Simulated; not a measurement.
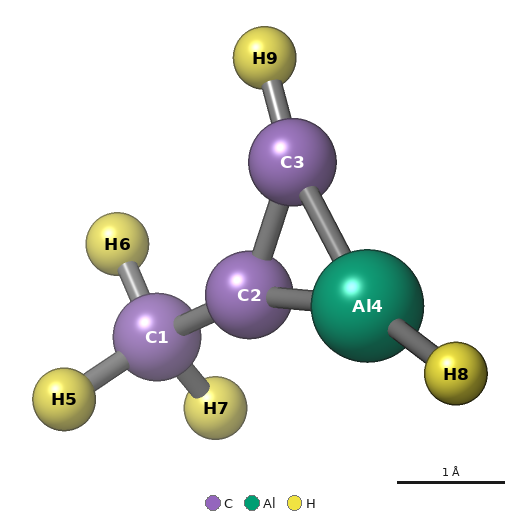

Orthographic view. Atoms fade into the background with distance from the viewer. Computed geometry: PBE-D4/def2-SVP optimisation. No frequency run is at hand to confirm it as a minimum.

List the bonded neighbours of every atom.

C1: C2, H5, H6, H7
C2: C1, C3, Al4
C3: C2, Al4, H9
Al4: C2, C3, H8
H5: C1
H6: C1
H7: C1
H8: Al4
H9: C3

Cost: a run of the calculation behind this (9 atoms in its input) took 25 s on 2 threads of Intel Xeon Platinum 8488C. The host was shared with other jobs. The program was a development build.
